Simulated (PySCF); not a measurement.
**RbI at other levels of theory**

Starting from one script, swap the method and compare what comes out for RbI.

Method: each script names its method and basis; program: PySCF 2.14.0.

2 further runs of the same task are left out: 2 for a known fault of the program.

## (1) The system as given

RbI: 2 atoms, charge 0, spin multiplicity 1.

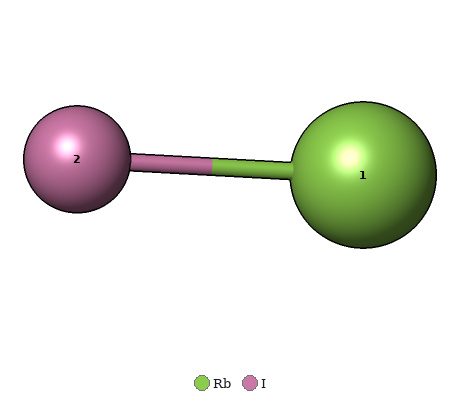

The starting geometry (rubidium green, iodine pink); atoms are numbered from 1 in the order of the file.

## (2) The base run

File input.py:

```python
from pyscf import gto, scf
from pyscf.geomopt.geometric_solver import optimize

mol = gto.M(
    atom='Rb 0 0 0; I 0 0 3.134',
    basis='sbkjc',
    ecp={'Rb': 'sbkjc', 'I': 'sbkjc'},
    charge=0,
    spin=0,
    verbose=4,
)
mf = scf.RHF(mol)
mf.kernel()
mol_eq = optimize(mf, maxsteps=30)
print('optimised geometry (angstrom)')
print(mol_eq.tostring('raw'))
print('orbital energies (hartree):', mf.mo_energy[..., max(0, mol.nelec[1]-3):mol.nelec[0]+3].round(4))
```

Started as:

```
> OMP_NUM_THREADS=1 python input.py
```

Output:

```text
PySCF version 2.14.0

[INPUT] verbose = 4
[INPUT] num. atoms = 2
[INPUT] num. electrons = 8
[INPUT] charge = 0
[INPUT] spin (= nelec alpha-beta = 2S) = 0
[INPUT] symmetry False subgroup None
[INPUT] Mole.unit = angstrom
[INPUT] Symbol           X                Y                Z      unit          X                Y                Z       unit  Magmom
[INPUT]  1 Rb     0.000000000000   0.000000000000   0.000000000000 AA    0.000000000000   0.000000000000   0.000000000000 Bohr   0.0
[INPUT]  2 I      0.000000000000   0.000000000000   3.134000000000 AA    0.000000000000   0.000000000000   5.922401674387 Bohr   0.0

nuclear repulsion = 1.18195292802808
number of shells = 8
number of NR pGTOs = 36
number of NR cGTOs = 16
basis = sbkjc
ecp = {'Rb': 'sbkjc', 'I': 'sbkjc'}

******** <class 'pyscf.scf.hf.RHF'> ********
method = RHF
initial guess = minao
damping factor = 0
level_shift factor = 0
DIIS = <class 'pyscf.scf.diis.CDIIS'>
diis_start_cycle = 1
diis_space = 8
diis_damp = 0
SCF conv_tol = 1e-09
SCF conv_tol_grad = None
SCF max_cycles = 50
direct_scf = True
direct_scf_tol = 1e-13
Set gradient conv threshold to 3.16228e-05
Initial guess from minao.
init E= -10.9714818139204
  HOMO = -0.251615182296904  LUMO = -0.0331858678721363  gap/eV = 5.94376
cycle= 1 E= -11.4306088712532  delta_E= -0.459  |g|= 0.157  |ddm|=  1.9
  HOMO = -0.235748559607162  LUMO = -0.0190157087717194  gap/eV = 5.89760
cycle= 2 E= -11.4453683715494  delta_E= -0.0148  |g|= 0.0209  |ddm|= 0.442
  HOMO = -0.272179133524789  LUMO = -0.0188445413190638  gap/eV = 6.89359
cycle= 3 E= -11.4456375206997  delta_E= -0.000269  |g|= 0.00349  |ddm|= 0.0553
  HOMO = -0.272419769191141  LUMO = -0.0188559488316503  gap/eV = 6.89982
cycle= 4 E= -11.4456658401703  delta_E= -2.83e-05  |g|= 0.000804  |ddm|= 0.0174
  HOMO = -0.272209344947101  LUMO = -0.0188983977385918  gap/eV = 6.89294
cycle= 5 E= -11.4456674304151  delta_E= -1.59e-06  |g|= 0.000118  |ddm|= 0.00431
  HOMO = -0.272197433137458  LUMO = -0.0189146170442054  gap/eV = 6.89218
cycle= 6 E= -11.4456674552589  delta_E= -2.48e-08  |g|= 1.94e-05  |ddm|= 0.000784
  HOMO = -0.272189749637581  LUMO = -0.0189164076915859  gap/eV = 6.89192
cycle= 7 E= -11.4456674559186  delta_E= -6.6e-10  |g|= 3.07e-06  |ddm|= 0.000112
  HOMO = -0.272189255505129  LUMO = -0.0189166108401598  gap/eV = 6.89190
Extra cycle  E= -11.4456674559277  delta_E= -9.16e-12  |g|= 7.17e-07  |ddm|= 1.11e-05
converged SCF energy = -11.4456674559277
Create scanner for <class 'pyscf.grad.rhf.Gradients'>
Create scanner for <class 'pyscf.scf.hf.RHF'>
input.py

Current date and time:

#|     Arguments passed to driver run_optimizer():      |#
logIni                    <dir>
maxiter                   30
----------------------------------------------------------
Custom engine selected.
Bonds will be generated from interatomic distances less than 1.20 times sum of covalent radii
6 internal coordinates being used (instead of 6 Cartesians)
Internal coordinate system (atoms numbered from 1):
Distance 1-2
Translation-X 1-2
Translation-Y 1-2
Translation-Z 1-2
Rotation-A 1-2
Rotation-B 1-2
Rotation-C 1-2
> ===== Optimization Info: ====
> Job type: Energy minimization
> Maximum number of optimization cycles: 30
> Initial / maximum trust radius (Angstrom): 0.100 / 0.300
> Convergence Criteria:
> Will converge when all 5 criteria are reached:
>  |Delta-E| < 1.00e-06
>  RMS-Grad  < 3.00e-04
>  Max-Grad  < 4.50e-04
>  RMS-Disp  < 1.20e-03
>  Max-Disp  < 1.80e-03
> === End Optimization Info ===

Geometry optimization cycle 1
Cartesian coordinates (Angstrom)
 Atom        New coordinates             dX        dY        dZ
  Rb   0.000000   0.000000   0.000000    0.000000  0.000000  0.000000
   I   0.000000   0.000000   3.134000    0.000000  0.000000  0.000000

WARN: Mole.unit (angstrom) is changed to Bohr

New geometry
   1 Rb     0.000000000000   0.000000000000   0.000000000000 AA    0.000000000000   0.000000000000   0.000000000000 Bohr
   2 I      0.000000000000   0.000000000000   3.134000000000 AA    0.000000000000   0.000000000000   5.922401674387 Bohr

******** <class 'pyscf.scf.hf.RHF_Scanner'> ********
method = RHF_Scanner
initial guess = minao
damping factor = 0
level_shift factor = 0
DIIS = <class 'pyscf.scf.diis.CDIIS'>
diis_start_cycle = 1
diis_space = 8
diis_damp = 0
SCF conv_tol = 1e-09
SCF conv_tol_grad = None
SCF max_cycles = 50
direct_scf = True
direct_scf_tol = 1e-13
Set gradient conv threshold to 3.16228e-05
init E= -11.4456674559277
  HOMO = -0.272189905804101  LUMO = -0.0189166401242895  gap/eV = 6.89192
cycle= 1 E= -11.4456674559286  delta_E= -8.56e-13  |g|= 2.59e-07  |ddm|= 2.94e-06
  HOMO = -0.272189815973671  LUMO = -0.0189166561602944  gap/eV = 6.89191
Extra cycle  E= -11.4456674559287  delta_E= -1.39e-13  |g|= 1.08e-07  |ddm|= 9.86e-07
converged SCF energy = -11.4456674559287

******** <class 'pyscf.grad.rhf.Gradients_Scanner'> for <class 'pyscf.scf.hf.RHF_Scanner'> ********
unit = Eh/Bohr
--------------- RHF_Scanner gradients ---------------
         x                y                z
0 Rb     0.0000000000     0.0000000000     0.0035486234
1 I    -0.0000000000    -0.0000000000    -0.0035486234
----------------------------------------------
cycle 1: E = -11.4456674559  dE = -11.4457  norm(grad) = 0.00501851
Step    0 : Gradient = 3.549e-03/3.549e-03 (rms/max) Energy = -11.4456674559
Hessian Eigenvalues: 3.02816e-02 5.00000e-02 5.00000e-02 ... 5.00000e-02 5.00000e-02 5.00000e-02

Geometry optimization cycle 2
Cartesian coordinates (Angstrom)
 Atom        New coordinates             dX        dY        dZ
  Rb  -0.000000  -0.000000  -0.031007   -0.000000 -0.000000 -0.031007
   I   0.000000   0.000000   3.165007    0.000000  0.000000  0.031007
New geometry
   1 Rb    -0.000000000000  -0.000000000000  -0.031006508865 AA   -0.000000000000  -0.000000000000  -0.058593809833 Bohr
   2 I      0.000000000000   0.000000000000   3.165006508865 AA    0.000000000000   0.000000000000   5.980995484220 Bohr

******** <class 'pyscf.scf.hf.RHF_Scanner'> ********
method = RHF_Scanner
initial guess = minao
damping factor = 0
level_shift factor = 0
DIIS = <class 'pyscf.scf.diis.CDIIS'>
diis_start_cycle = 1
diis_space = 8
diis_damp = 0
SCF conv_tol = 1e-09
SCF conv_tol_grad = None
SCF max_cycles = 50
direct_scf = True
direct_scf_tol = 1e-13
Set gradient conv threshold to 3.16228e-05
init E= -11.4442796444548
  HOMO = -0.270189961964714  LUMO = -0.020330210108068  gap/eV = 6.79903
cycle= 1 E= -11.4458438056831  delta_E= -0.00156  |g|= 0.00214  |ddm|= 0.0356
  HOMO = -0.270378967632252  LUMO = -0.0198691970278131  gap/eV = 6.81672
cycle= 2 E= -11.4458478552244  delta_E= -4.05e-06  |g|= 0.000666  |ddm|= 0.00625
  HOMO = -0.270536214108755  LUMO = -0.0198217195446849  gap/eV = 6.82229
cycle= 3 E= -11.4458485274501  delta_E= -6.72e-07  |g|= 0.000145  |ddm|= 0.00313
  HOMO = -0.270524073302703  LUMO = -0.0198049030792096  gap/eV = 6.82242
cycle= 4 E= -11.4458485706726  delta_E= -4.32e-08  |g|= 2.24e-05  |ddm|= 0.000843
  HOMO = -0.270538900510756  LUMO = -0.0198027498018229  gap/eV = 6.82288
cycle= 5 E= -11.4458485719206  delta_E= -1.25e-09  |g|= 5.63e-06  |ddm|= 0.000104
  HOMO = -0.270538359348725  LUMO = -0.0198023436379166  gap/eV = 6.82287
cycle= 6 E= -11.4458485720145  delta_E= -9.38e-11  |g|= 2.39e-07  |ddm|= 3.37e-05
  HOMO = -0.270538347978254  LUMO = -0.0198023565892231  gap/eV = 6.82287
Extra cycle  E= -11.4458485720146  delta_E= -9.06e-14  |g|= 7.38e-08  |ddm|= 9.5e-07
converged SCF energy = -11.4458485720146

******** <class 'pyscf.grad.rhf.Gradients_Scanner'> for <class 'pyscf.scf.hf.RHF_Scanner'> ********
unit = Eh/Bohr
--------------- RHF_Scanner gradients ---------------
         x                y                z
0 Rb    -0.0000000000     0.0000000000    -0.0003241457
1 I     0.0000000000    -0.0000000000     0.0003241457
----------------------------------------------
cycle 2: E = -11.445848572  dE = -0.000181116  norm(grad) = 0.000458411
Step    1 : Displace = 3.101e-02/3.101e-02 (rms/max) Trust = 1.000e-01 (=) Grad = 3.241e-04/3.241e-04 (rms/max) E (change) = -11.4458485720 (-1.811e-04) Quality = 0.871
Hessian Eigenvalues: 3.30476e-02 5.00000e-02 5.00000e-02 ... 5.00000e-02 5.00000e-02 5.00000e-02

Geometry optimization cycle 3
Cartesian coordinates (Angstrom)
 Atom        New coordinates             dX        dY        dZ
  Rb  -0.000000  -0.000000  -0.028411    0.000000 -0.000000  0.002595
   I   0.000000   0.000000   3.162411   -0.000000  0.000000 -0.002595
New geometry
   1 Rb    -0.000000000000  -0.000000000000  -0.028411304343 AA   -0.000000000000  -0.000000000000  -0.053689584049 Bohr
   2 I      0.000000000000   0.000000000000   3.162411304343 AA    0.000000000000   0.000000000000   5.976091258436 Bohr

******** <class 'pyscf.scf.hf.RHF_Scanner'> ********
method = RHF_Scanner
initial guess = minao
damping factor = 0
level_shift factor = 0
DIIS = <class 'pyscf.scf.diis.CDIIS'>
diis_start_cycle = 1
diis_space = 8
diis_damp = 0
SCF conv_tol = 1e-09
SCF conv_tol_grad = None
SCF max_cycles = 50
direct_scf = True
direct_scf_tol = 1e-13
Set gradient conv threshold to 3.16228e-05
init E= -11.44597288252
  HOMO = -0.270701506870214  LUMO = -0.0196838671779618  gap/eV = 6.83054
cycle= 1 E= -11.4458502810507  delta_E= 0.000123  |g|= 0.000173  |ddm|= 0.00287
  HOMO = -0.270689026240522  LUMO = -0.0197224233071162  gap/eV = 6.82915
cycle= 2 E= -11.4458503081125  delta_E= -2.71e-08  |g|= 5.44e-05  |ddm|= 0.000516
  HOMO = -0.2706757090546  LUMO = -0.0197262951074658  gap/eV = 6.82868
cycle= 3 E= -11.4458503126468  delta_E= -4.53e-09  |g|= 1.19e-05  |ddm|= 0.000259
  HOMO = -0.270676936682843  LUMO = -0.019727664392585  gap/eV = 6.82868
cycle= 4 E= -11.4458503129413  delta_E= -2.95e-10  |g|= 1.87e-06  |ddm|= 6.94e-05
  HOMO = -0.270675773574534  LUMO = -0.0197277840138825  gap/eV = 6.82864
Extra cycle  E= -11.4458503129488  delta_E= -7.42e-12  |g|= 7.93e-07  |ddm|= 6.19e-06
converged SCF energy = -11.4458503129488

******** <class 'pyscf.grad.rhf.Gradients_Scanner'> for <class 'pyscf.scf.hf.RHF_Scanner'> ********
unit = Eh/Bohr
--------------- RHF_Scanner gradients ---------------
         x                y                z
0 Rb     0.0000000000     0.0000000000    -0.0000299336
1 I    -0.0000000000    -0.0000000000     0.0000299336
----------------------------------------------
cycle 3: E = -11.4458503129  dE = -1.74093e-06  norm(grad) = 4.23325e-05
Step    2 : Displace = 2.595e-03/2.595e-03 (rms/max) Trust = 1.414e-01 (+) Grad = 2.993e-05/2.993e-05 (rms/max) E (change) = -11.4458503129 (-1.741e-06) Quality = 1.095
Hessian Eigenvalues: 2.99958e-02 5.00000e-02 5.00000e-02 ... 5.00000e-02 5.00000e-02 5.00000e-02

Geometry optimization cycle 4
Cartesian coordinates (Angstrom)
 Atom        New coordinates             dX        dY        dZ
  Rb  -0.000000  -0.000000  -0.028147   -0.000000 -0.000000  0.000264
   I   0.000000   0.000000   3.162147    0.000000  0.000000 -0.000264
New geometry
   1 Rb    -0.000000000000  -0.000000000000  -0.028147264330 AA   -0.000000000000  -0.000000000000  -0.053190620740 Bohr
   2 I      0.000000000000   0.000000000000   3.162147264330 AA    0.000000000000   0.000000000000   5.975592295127 Bohr

******** <class 'pyscf.scf.hf.RHF_Scanner'> ********
method = RHF_Scanner
initial guess = minao
damping factor = 0
level_shift factor = 0
DIIS = <class 'pyscf.scf.diis.CDIIS'>
diis_start_cycle = 1
diis_space = 8
diis_damp = 0
SCF conv_tol = 1e-09
SCF conv_tol_grad = None
SCF max_cycles = 50
direct_scf = True
direct_scf_tol = 1e-13
Set gradient conv threshold to 3.16228e-05
init E= -11.4458628526884
  HOMO = -0.270692450975804  LUMO = -0.0197157817076397  gap/eV = 6.82942
cycle= 1 E= -11.4458503274465  delta_E= 1.25e-05  |g|= 1.78e-05  |ddm|= 0.000293
  HOMO = -0.270691085145753  LUMO = -0.0197197285738402  gap/eV = 6.82928
cycle= 2 E= -11.4458503277377  delta_E= -2.91e-10  |g|= 5.67e-06  |ddm|= 5.32e-05
  HOMO = -0.27069004962157  LUMO = -0.0197200373149314  gap/eV = 6.82924
Extra cycle  E= -11.4458503277812  delta_E= -4.34e-11  |g|= 2.29e-06  |ddm|= 2.03e-05
converged SCF energy = -11.4458503277812

******** <class 'pyscf.grad.rhf.Gradients_Scanner'> for <class 'pyscf.scf.hf.RHF_Scanner'> ********
unit = Eh/Bohr
--------------- RHF_Scanner gradients ---------------
         x                y                z
0 Rb    -0.0000000000    -0.0000000000     0.0000004958
1 I     0.0000000000     0.0000000000    -0.0000004958
----------------------------------------------
cycle 4: E = -11.4458503278  dE = -1.48324e-08  norm(grad) = 7.01172e-07
Step    3 : Displace = 2.640e-04/2.640e-04 (rms/max) Trust = 2.000e-01 (+) Grad = 4.958e-07/4.958e-07 (rms/max) E (change) = -11.4458503278 (-1.483e-08) Quality = 0.993
Hessian Eigenvalues: 2.99958e-02 5.00000e-02 5.00000e-02 ... 5.00000e-02 5.00000e-02 5.00000e-02
Converged! =D

    #| If this code has benefited your research, please support us by citing: |#
    #| Wang, L.-P.; Song, C.C. (2016) "Geometry optimization made simple with |#
    #| translation and rotation coordinates", J. Chem, Phys. 144, 214108.     |#
    #|                                     |#
optimised geometry (angstrom)
Rb         -0.00000000       -0.00000000       -0.02814726
I           0.00000000        0.00000000        3.16214726
orbital energies (hartree): [-0.2834 -0.2722 -0.2722 -0.0189  0.0197  0.0197]
```

Run time: 1.8 s. Hardware: 1 thread of Arm Neoverse V1, shared host; peak memory 0.13 GiB.

In short: at the starting geometry E(SCF) = -11.445667 Eh, 7 cycles, optimised bond 3.190 Å in 4 steps; the optimisation lowers the energy by 0.005 eV.

The steps of the relaxation:

| step | energy from step 1 (hartree) |
| --- | --- |
| 1 | 0.000000 |
| 2 | -0.000181 |
| 3 | -0.000183 |
| 4 | -0.000183 |

The bond:

| bond | before (Å) | after (Å) | change (Å) |
| --- | --- | --- | --- |
| Rb1–I2 | 3.134 | 3.190 | +0.056 |

(Part 1 of 3 ends here.)
